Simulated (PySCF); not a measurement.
# C$_{6}$H$_{13}$NOSi (SMILES C=C/C(C)=N\[C@H]([SiH3])CO): what the fields show

Input

```
{"job": {"kind": "nmr", "xc": "PBE0", "basis": "pcSseg-1"}, "charge": 0, "multiplicity": 1}
C      2.344032     2.028144    -0.545105
C      1.188864     1.381870    -0.430307
C      1.040053    -0.069684    -0.324337
C      2.269464    -0.916601    -0.490110
N     -0.044362    -0.697005    -0.103879
C     -1.322829    -0.110723     0.111827
Si    -1.481881     0.277259     1.985349
C     -2.371017    -1.134075    -0.333372
O     -2.289127    -1.401923    -1.711212
H      3.294354     1.522497    -0.558950
H      2.380260     3.102612    -0.620489
H      0.270202     1.953596    -0.408122
H      2.731608    -0.734049    -1.458596
H      1.995369    -1.964688    -0.414275
H      2.993114    -0.681993     0.288371
H     -1.485076     0.811855    -0.466555
H     -1.218265    -0.942903     2.743277
H     -0.478225     1.294435     2.306687
H     -2.833462     0.778132     2.237719
H     -2.236767    -2.060543     0.241801
H     -3.378890    -0.751878    -0.159911
H     -1.377831    -1.664948    -1.890661
```

Launched as:

```sh
OMP_NUM_THREADS=1 python probes_run.py task.json out
```

Geometry: GFN2-xTB.

Level of theory: PySCF, PBE0/pcSseg-1, SCF density, gas phase, non-relativistic.

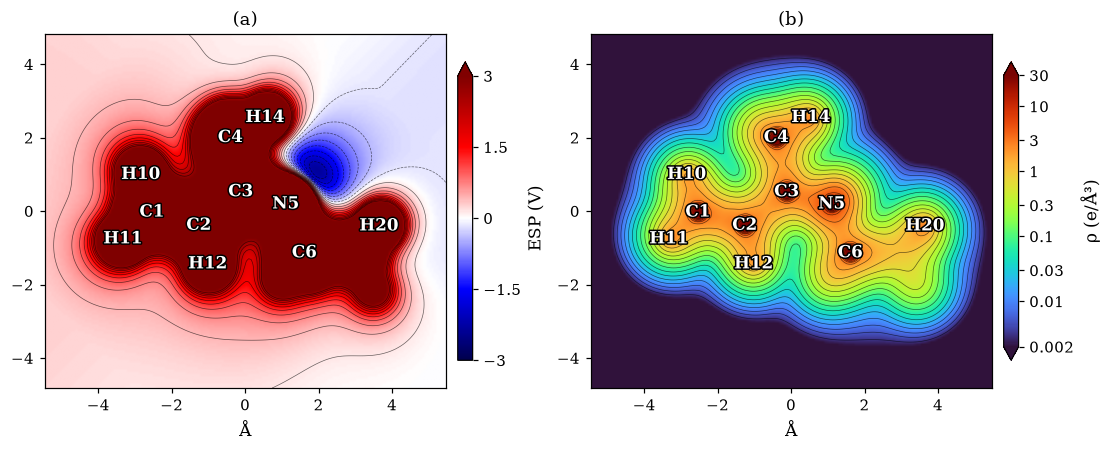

Figure 1. (a) electrostatic potential; (b) electron density on the plane of atoms C3, C4 and H14.

> Read the bonding off the picture.

The section cuts through C, N and H sites. C–N (1.27 Å): the density is about 2.7 e/Å³ at the midpoint. C–C (1.33 Å): the density is about 2.3 e/Å³ at the midpoint. C–N (1.42 Å): ρ at the midpoint is about 2 e/Å³. C–C (1.46 Å): the density is about 1.8 e/Å³ at the midpoint. In this plane, outside the dense part of the molecule, the potential is most negative (−2.3 V) near N5.

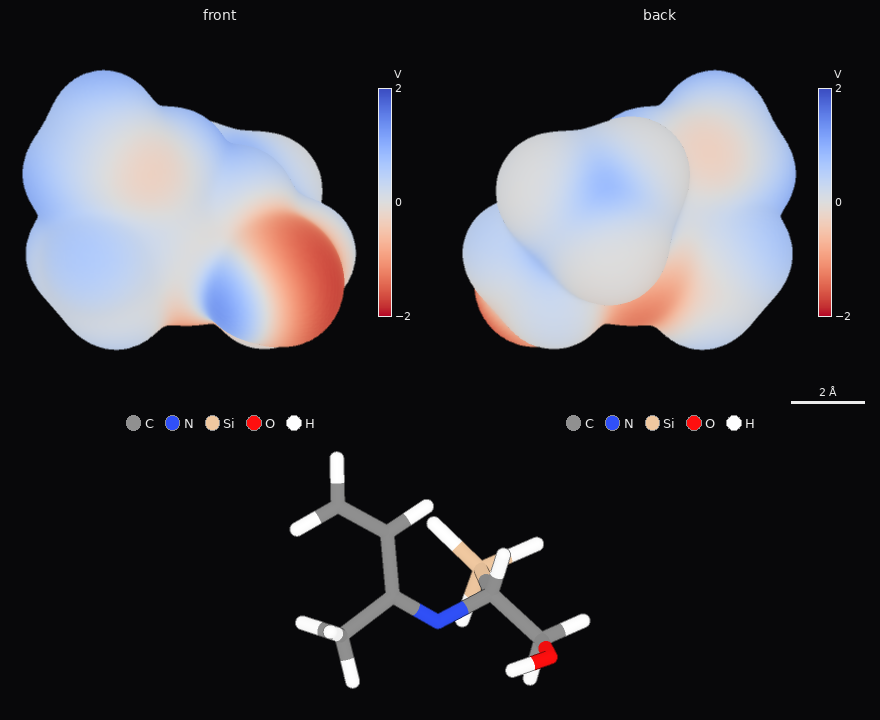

Figure 2. The molecular electrostatic potential painted on the density surface at 0.001 e/bohr³, seen from the front and from behind; red is negative and blue positive. The bare structure is drawn below in the same view.

> Which sites attract a positive test charge, and which a negative one?

A positive charge is drawn to the negative regions and a negative charge to the positive ones. The most negative region (about −1.6 V) lies over O9, the most positive (about +1.1 V) over H22. O9 is a likely acceptor of a hydrogen bond.

> How polar is the molecule by this calculation?

Its dipole moment is 2.91 D.

Run time: the PBE0/pcSseg-1 NMR shielding run behind this (22 atoms in its input) took 56 s (wall time) on one thread of Arm Neoverse V2, with a peak memory of 0.96 GiB. The host was shared with other jobs, which can slow a run.
